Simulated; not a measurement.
# Simulated STM of Ag(111)-c(4x2)-Na, fcc site, part 2 of 3

What would an STM show on Ag(111)-c(4x2)-Na, fcc site at several biases?

Plane-wave DFT, PBE, built-in PAW (the session's first sound run).

So far, work function, upper face (eV): step 2 (relaxation) 1.94.

### 3. Band densities for the images

This step: plane-wave DFT, PBE, built-in PAW; Tersoff-Hamann images.

In the Tersoff-Hamann model the current follows the density of the states between the Fermi level and the bias, at the tip's place. That density is a faint tail, so the mesh is dense, empty bands are added and converged tightly, and narrow windows give the spectrum.

input.yaml reads:

```yaml
crystal:
  lattice:
    - [5.7841334701, 0.0, 0.0]
    - [0.0, 5.009206524, 0.0]
    - [0.0, 0.0, 26.7805609316]
  atoms:
    - { symbol: Ag, position: [0.0, 0.0, 0.3173943974] }
    - { symbol: Ag, position: [0.25, 0.5, 0.3173943974] }
    - { symbol: Ag, position: [0.5, 0.0, 0.3173943974] }
    - { symbol: Ag, position: [0.75, 0.5, 0.3173943974] }
    - { symbol: Ag, position: [0.0, 0.66666667, 0.4055688986] }
    - { symbol: Ag, position: [0.25, 0.16666667, 0.4055688986] }
    - { symbol: Ag, position: [0.5, 0.66666667, 0.4055688986] }
    - { symbol: Ag, position: [0.75, 0.16666667, 0.4055688986] }
    - { symbol: Ag, position: [-0.0007491985, 0.3375305958, 0.4955102468] }
    - { symbol: Ag, position: [0.25, 0.8368539624, 0.494628171] }
    - { symbol: Ag, position: [0.5007491985, 0.3375305958, 0.4955102468] }
    - { symbol: Ag, position: [0.75, 0.8350095892, 0.4955007094] }
    - { symbol: Ag, position: [-0.0018802682, 0.0035842113, 0.5851545311] }
    - { symbol: Ag, position: [0.25, 0.5103895536, 0.586075521] }
    - { symbol: Ag, position: [0.5018802682, 0.0035842113, 0.5851545311] }
    - { symbol: Ag, position: [0.75, 0.5024068544, 0.5891618057] }
    - { symbol: Na, position: [0.25, 0.1681045278, 0.6757058146] }
kpoints:
  mp_grid: { grid: [10, 12, 1] }
hamiltonian:
  xc: pbe
scf:
  occupations: { method: fermi_dirac, width: 0.05 }
  convergence: { dr2_threshold: 1.0e-09 }
  n_extra_bands: 33
efield:
  axis: 3
  dipole_correction: true
  ramp_position: 0.97
  ramp_width: 0.06
output:
  band_densities:
    - { e_range: [-0.2, 0] }
    - { e_range: [-0.7, 0] }
    - { e_range: [-1.5, 0] }
    - { e_range: [0, 0.2] }
    - { e_range: [0, 0.7] }
    - { e_range: [0, 1.5] }
    - { e_range: [-2.0, -1.8] }
    - { e_range: [-1.8, -1.6] }
    - { e_range: [-1.6, -1.4] }
    - { e_range: [-1.4, -1.2] }
    - { e_range: [-1.2, -1.0] }
    - { e_range: [-1.0, -0.8] }
    - { e_range: [-0.8, -0.6] }
    - { e_range: [-0.6, -0.4] }
    - { e_range: [-0.4, -0.2] }
    - { e_range: [0.2, 0.4] }
    - { e_range: [0.4, 0.6] }
    - { e_range: [0.6, 0.8] }
    - { e_range: [0.8, 1.0] }
    - { e_range: [1.0, 1.2] }
    - { e_range: [1.2, 1.4] }
    - { e_range: [1.4, 1.6] }
    - { e_range: [1.6, 1.8] }
    - { e_range: [1.8, 2.0] }
  band_residual_tolerance: 0.0001
  dos: { projected: true, e_range: [-5, 4] }
  write_potential: true
  write_density: true
  volumetric_format: npy
```

Started as:

```console
$ dft run input.yaml --threads 4 --pin off --max-ram 12288MiB --backend cpu --events-out ev --progress --plain --runs-dir out
```

Numbers of over 12 decimals in the logs are rounded to 6 here.

The program printed:

```text
[...]
Crystal: 17 atoms, lattice volume = 775.938 Å³
Basis set: ecut = 420 eV, 15211 PW (Γ)
Bands: 190, of which v1, the nominal top of the filled ones, is band 157 counted from 1 (156 counted from 0)
Symmetry: 2 space group operations
[...]
k-points: 42 of 120 (time reversal used)
[...]
SCF iter   1: F=—  HF=-122933.005918 eV  |F-HF|=—  |Δ(HF+E_count)|=         —  Δρ=1.37e-3  dr2=3.87e-1  ethr=1.77e-3  p=0.353 e·Å  D=8.22e-2 V/Å  ΔV_dip=-2.20 eV  dr2_dipole=1.88e-1  V_vac-E_F(+/−)=2.15/4.35 eV  ⟨swp⟩=6.2  Hψ=30907  notcnv=0  defer=584
[...]
SCF iter  10: F=-122933.003444 eV  HF=-122933.003444 eV  |F-HF|=6.40e-10  |Δ(HF+E_count)|=   2.42e-9  Δρ=2.30e-7  dr2=6.19e-10  ethr=1.00e-12  p=0.403 e·Å  D=9.40e-2 V/Å  ΔV_dip=-2.52 eV  dr2_dipole=5.81e-11  V_vac-E_F(+/−)=1.95/4.46 eV  ⟨swp⟩=17.9  Hψ=35661  notcnv=0
SCF 1 converged in 10 iterations: F = -122933.003444 eV  dr2 = 6.19e-10
[...]
SCF converged after 10 iterations
Free energy (F): -122933.003444 eV
[...]
Internal energy: -122932.959208 eV  (E = F + TS)
E sigma→0 (E₀):  -122932.981326 eV
Entropy (-TS):   -0.044235 eV (-2.602 meV/atom)
Fermi energy:    4.280532 eV
Dipole field:    D = 0.093980 V/Å  (p = 0.402996 e·Å, saw-weighted, corrected)
Work function:   Φ+ = 1.9462 eV   Φ− = 4.4630 eV
[...]
--- Band table (eV; the first three rows and the last of 42) ---
  k-point 0: bands = [... 153 lower, 3.9725, 4.0473, 4.4011, 4.6865, 4.6873, 5.0827, 5.1330, 5.6239, ... 29 higher]
  k-point 1: bands = [... 153 lower, 3.9768, 3.9816, 4.1344, 4.5465, 4.6915, 4.6923, 5.1386, 5.5241, ... 29 higher]
  k-point 2: bands = [... 153 lower, 3.6675, 4.0085, 4.0131, 4.3734, 4.7080, 4.7135, 5.0064, 5.3034, ... 29 higher]
  k-point 41: bands = [... 153 lower, 2.3706, 2.3711, 2.4014, 3.7317, 3.7816, 3.8237, 3.8798, 5.5971, ... 29 higher]
--- Band densities, each state counted as filled ---
  window                                       electrons  max residual (eV)  cut levels
  e_range: [-0.2, 0]                            1.083333             3.0e-6           0
  e_range: [-0.7, 0]                            3.466667             3.0e-6           0
  e_range: [-1.5, 0]                            6.866667             3.0e-6           0
  e_range: [0, 0.2]                             0.933333             4.3e-5           0
  e_range: [0, 0.7]                             3.666667             4.8e-5           0
  e_range: [0, 1.5]                             8.766667             4.8e-5           0
  e_range: [-2, -1.8]                           0.666667             1.0e-6           0
  e_range: [-1.8, -1.6]                         0.550000             1.2e-6           0
  e_range: [-1.6, -1.4]                         0.900000             1.1e-6           0
  e_range: [-1.4, -1.2]                         1.033333             1.1e-6           0
  e_range: [-1.2, -1]                           0.666667             1.3e-6           0
  e_range: [-1, -0.8]                           0.900000             1.2e-6           0
  e_range: [-0.8, -0.6]                         0.766667             1.8e-6           0
  e_range: [-0.6, -0.4]                         0.966667             1.8e-6           0
  e_range: [-0.4, -0.2]                         0.983333             1.9e-6           0
  e_range: [0.2, 0.4]                           0.916667             4.8e-5           0
  e_range: [0.4, 0.6]                           1.316667             4.8e-5           0
  e_range: [0.6, 0.8]                           1.200000             4.7e-5           0
  e_range: [0.8, 1]                             1.333333             4.5e-5           0
  e_range: [1, 1.2]                             1.150000             4.8e-5           0
  e_range: [1.2, 1.4]                           1.266667             3.8e-5           0
  e_range: [1.4, 1.6]                           1.400000             3.2e-5           0
  e_range: [1.6, 1.8]                           1.300000             2.9e-5           0
  e_range: [1.8, 2]                             1.216667             3.0e-5           0
```

Wall time 2.8 min (4 threads of Intel Xeon Platinum 8488C (Sapphire Rapids), shared host); peak memory 7.2 GiB; 11 min of CPU time.

Numbers from this step:

| Item | Value |
| --- | --- |
| energy at zero smearing | -122932.9813 eV |
| work function, upper face | 1.946 eV |
| work function, lower face | 4.463 eV |
| dipole along the normal | 0.4030 e·Å |
| decay constant at -0.2 V | 0.6798 Å⁻¹ |
| decay constant at -0.7 V | 0.7152 Å⁻¹ |
| decay constant at -1.5 V | 0.7448 Å⁻¹ |
| decay constant at +0.2 V | 0.5964 Å⁻¹ |
| decay constant at +0.7 V | 0.5890 Å⁻¹ |
| step between the vacuum levels | -2.517 eV |

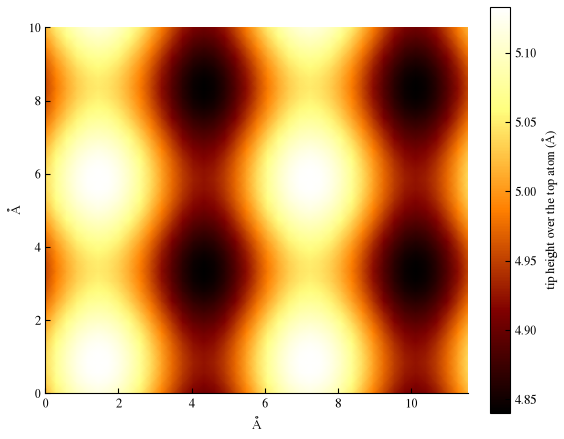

Tip height over the top atom over a1 and a2. Constant current at the density 1.649e-05 e/Å^3, sample bias +0.2 V. The cell is repeated, with its origin at the lower left corner.

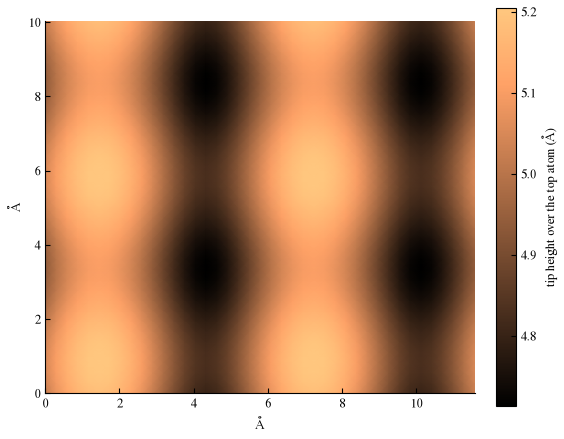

Tip height over the top atom over a1 and a2. Constant current at the density 8.349e-05 e/Å^3, sample bias +0.7 V. The cell is repeated, with its origin at the lower left corner.

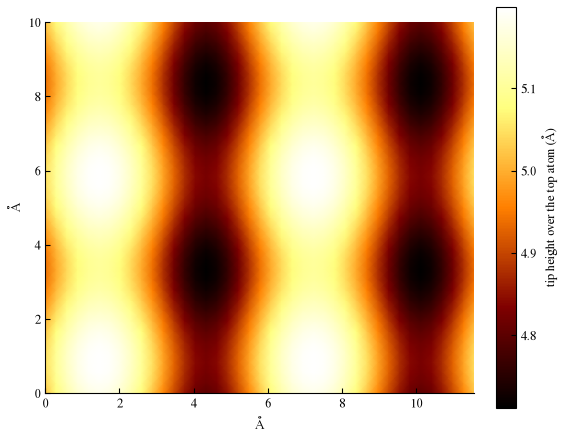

Tip height over the top atom over a1 and a2. Constant current at the density 9.121e-06 e/Å^3, sample bias -0.2 V. The cell is repeated, with its origin at the lower left corner.

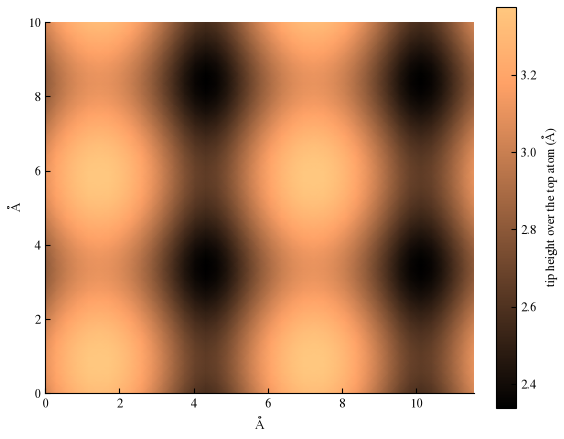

Tip height over the top atom over a1 and a2. Constant current at the density 3.181e-04 e/Å^3, sample bias -1.5 V. The cell is repeated, with its origin at the lower left corner.

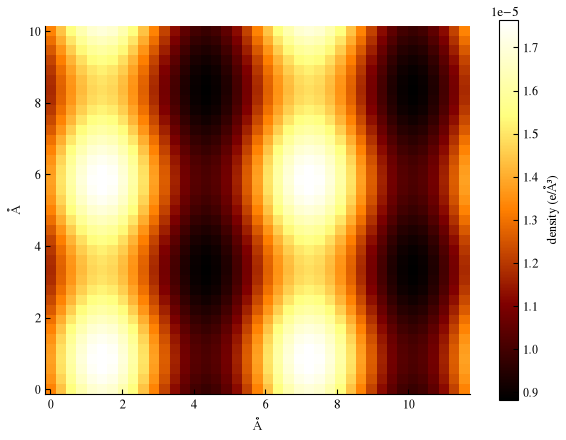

Density over a1 and a2. Constant height 5 Å over the top atom, sample bias -0.7 V. The cell is repeated, with its origin at the lower left corner.

The local density of states 4 A over the top atom by energy, zero at the Fermi level; values in e/(Å³ eV):

| energy (eV) | mean over the cell | over Na (atom 17) |
| --- | --- | --- |
| -1.90 | 1.6e-6 | 2.8e-6 |
| -1.70 | 2.9e-6 | 4.8e-6 |
| -1.50 | 1.7e-5 | 2.5e-5 |
| -1.30 | 1.8e-5 | 2.6e-5 |
| -1.10 | 2.0e-5 | 2.9e-5 |
| -0.90 | 3.1e-5 | 5.0e-5 |
| -0.70 | 2.6e-5 | 3.9e-5 |
| -0.50 | 4.4e-5 | 7.2e-5 |
| -0.30 | 3.6e-5 | 5.8e-5 |
| -0.10 | 1.8e-4 | 2.9e-4 |
| 0.10 | 2.9e-4 | 3.9e-4 |
| 0.30 | 1.8e-4 | 2.9e-4 |
| 0.50 | 5.4e-4 | 8.3e-4 |
| 0.70 | 4.4e-4 | 7.0e-4 |
| 0.90 | 0.00302 | 0.00416 |
| 1.10 | 0.00345 | 0.00498 |
| 1.30 | 0.00441 | 0.00647 |
| 1.50 | 0.00248 | 0.00398 |
| 1.70 | 0.00291 | 0.00499 |
| 1.90 | 0.00295 | 0.00451 |

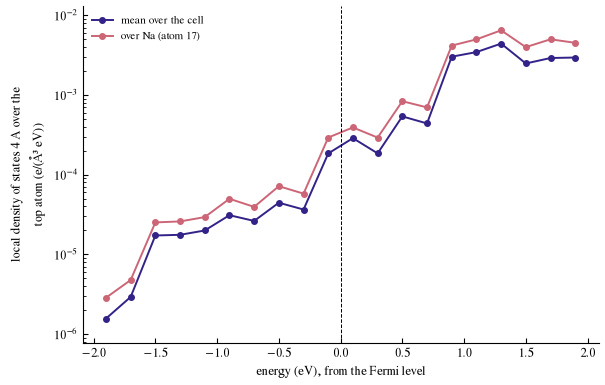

Local density of states 4 A over the top atom, plotted against energy.

States from -0.2 to 0 eV. Table of planar mean of the window's density by height over the top atom:

```csv
height over the top atom (Å),planar mean of the window's density (e/Å³)
1.50,7.7e-4
1.75,6.0e-4
2.00,4.6e-4
2.25,3.5e-4
2.50,2.6e-4
2.75,1.9e-4
3.00,1.4e-4
3.25,1.0e-4
3.50,7.2e-5
3.75,5.2e-5
4.00,3.7e-5
4.25,2.6e-5
4.50,1.8e-5
4.75,1.3e-5
5.00,9.1e-6
5.25,6.4e-6
5.50,4.4e-6
5.75,3.1e-6
6.00,2.1e-6
6.25,1.5e-6
6.50,1.0e-6
6.75,6.9e-7
7.00,4.7e-7
```

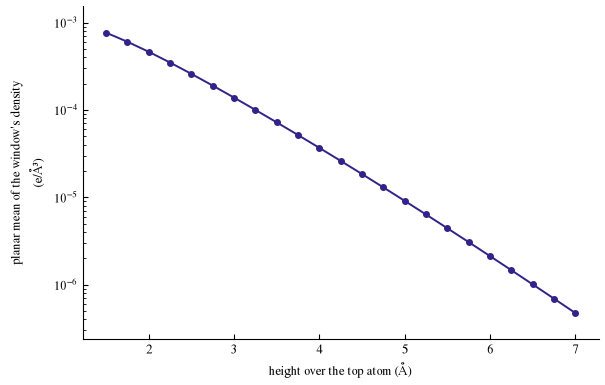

Planar mean of the window's density against height over the top atom.

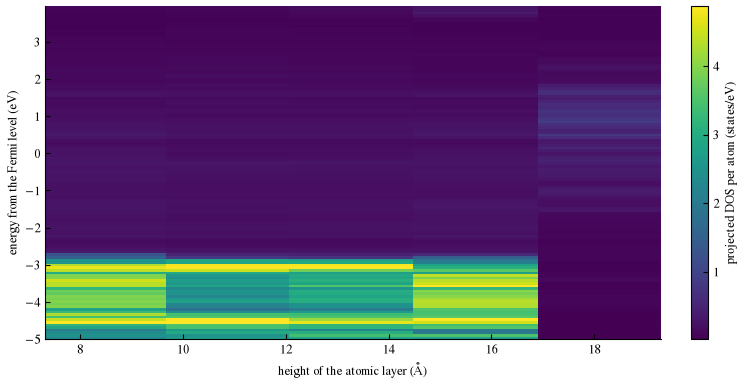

Projected DOS per atom over height of the atomic layer and energy from the Fermi level. Layers: Ag4 Ag4 Ag4 Ag4 Na from below.

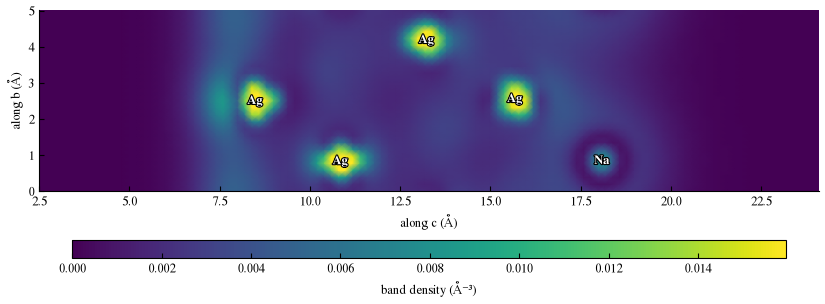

Band density in the cb plane at fractional x = 0.250, with atoms of Ag and Na within 0.2 Å of it. The far vacuum is left out of the map.

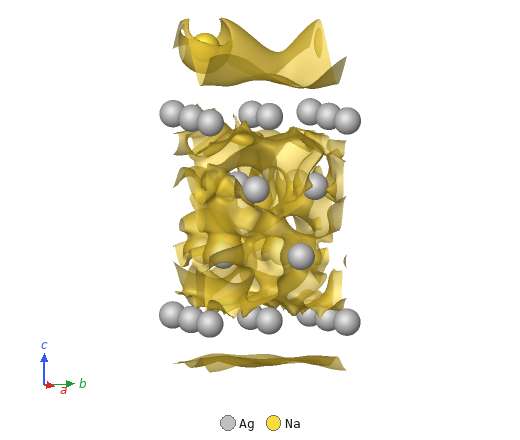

Surface of band density = 0.0023 Å⁻³, which holds about 70 % of the integral of its size.

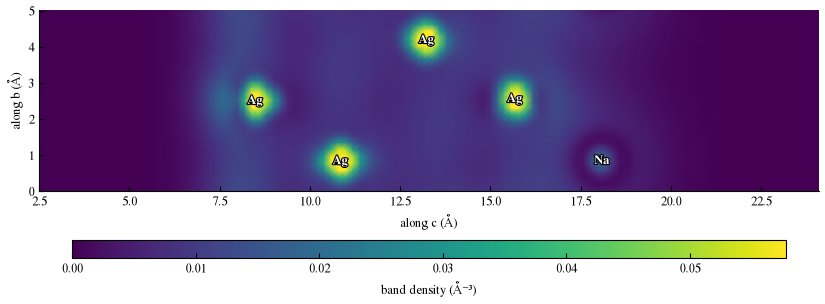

Band density in the cb plane at fractional x = 0.250, with atoms of Ag and Na within 0.2 Å of it. The far vacuum is left out of the map.

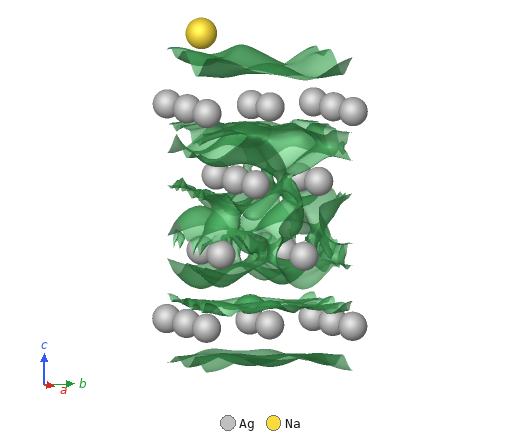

Surface of band density = 0.0081 Å⁻³, which holds about 70 % of the integral of its size.

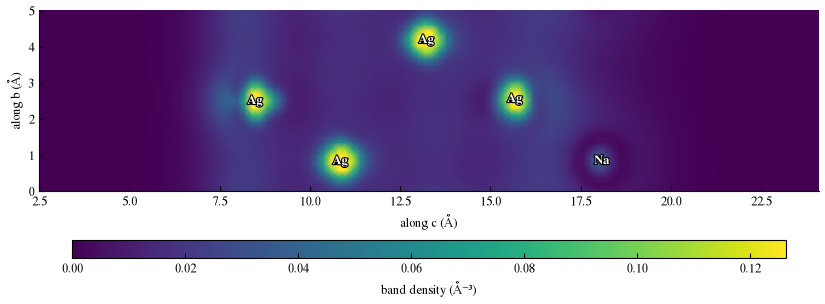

Band density in the cb plane at fractional x = 0.250, with atoms of Ag and Na within 0.2 Å of it. The far vacuum is left out of the map.

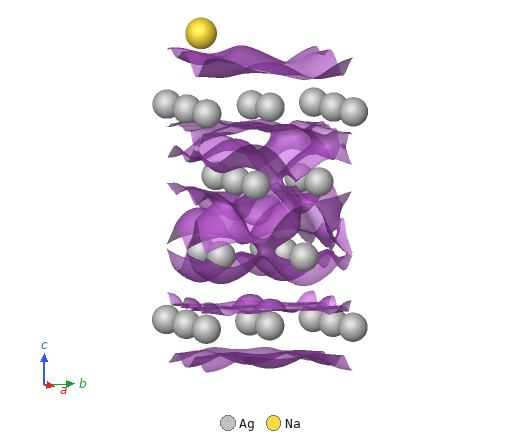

Surface of band density = 0.016 Å⁻³, which holds about 70 % of the integral of its size.

By hand: a state at energy E under a flat barrier decays with κ = 0.512 √(barrier in eV) Å⁻¹. For the window at +0.2 V the mean barrier is 1.95 − (+0.10) = 1.85 eV, so κ = 0.70 Å⁻¹ for states at the zone centre; the fit gives 0.60 Å⁻¹. It is smaller, as where the barrier has not reached its full height so near the surface.

Over the biases and setpoints the corrugation runs from 0.30 to 1.5 Å.

[end of part 2 of 3]

[Logs are printed without paths, hosts, clocks, repeated set-up lines and the standing remarks that a program may print on its own settings, such as how far it seeks lower states.]

[Hosts, paths, dates, database ids (printed as entryN), source tags and the programs' standing remarks are cut or masked in the printed files.]
